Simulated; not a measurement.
System: WO2 (2H monolayer).

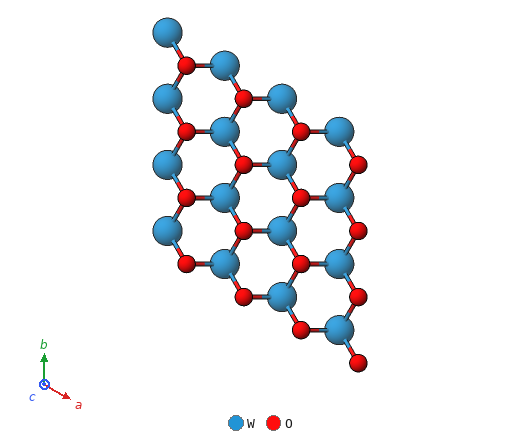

The structure (tungsten blue, oxygen red). 4×4×1 cells are drawn.

The cell holds 3 atoms: 1 W and 2 O. Its edges and angles: a = 2.808 Å, b = 2.808 Å, c = 28.100 Å, α = 90.0°, β = 90.0°, γ = 120.0°. Vacuum lies along c.

```xyz
3
Lattice="2.8080 0.0000 0.0000 -1.4040 2.4318 0.0000 0.0000 0.0000 28.1000" Properties=species:S:1:pos:R:3
W     0.0000    1.6212   14.0500
O     1.4040    0.8106   15.2777
O     1.4040    0.8106   12.8223
```

The structure was relaxed with PBEsol. The runs that relaxed it are not among those shown. Spin-orbit coupling is left out unless a run names it.

Gaps computed with an electronic-structure code without a self-energy: PBEsol 1.43 eV, PBEsol+SOC 1.42 eV and PBE0 2.76 eV.

Estimate the G0W0@PBEsol gap with 6×6×1 mesh, 372 empty bands, screening to 90 eV, PAW set soft_1 files.

About 2.54 eV: on its mesh the run moves the gap from 1.43 eV by +1.10 eV. Among the scalar-relativistic levels given, PBE0 is nearest (+0.22 eV). Bands and cutoff are finite, so the gap is not at the basis limit. The miss can reach some tenths of an eV and take either sign; the mesh is an error of its own. The mesh in the plane is coarse for a sheet; gap and any exciton binding can still move on denser ones. The many-body steps are scalar-relativistic: spin-orbit coupling is not in them.

Wall times in the study that this comes from, which may hold more runs than are used here (WO2, 3 atoms, cutoff 420 eV), all on 4 threads of Arm Neoverse N1, shared host:

| run | level | k-mesh | empty bands | screening cutoff | frequencies | wall time |
| --- | --- | --- | --- | --- | --- | --- |
| SCF and bands | PBEsol | 9×9×1 | – | – | – | 5.5 s |
| G0W0 | PBEsol | 6×6×1 | 372 | 90 eV | contour deformation | 3.5 min |
| SCF and bands | PBEsol, spin-orbit | 9×9×1 | – | – | – | 30 s |
| SCF and bands | PBE0 | 6×6×1 | – | – | – | 40 s |

[Paths, hosts, dates, memory and timing lines, banners, echoed tables and standing remarks are left out of the program output.]

[Logs are printed without paths, hosts, clocks, repeated set-up lines and the standing remarks that a program may print on its own settings, such as how far it seeks lower states.]

[Runs of the session that timed out or met a known fault of the program may be left out.]

[Cells called generated may have been cut or substituted from an entry of the Crystallography Open Database or the Materials Project.]

[Hosts, paths, dates, database ids (printed as entryN), source tags and the programs' standing remarks are cut or masked in the printed files.]
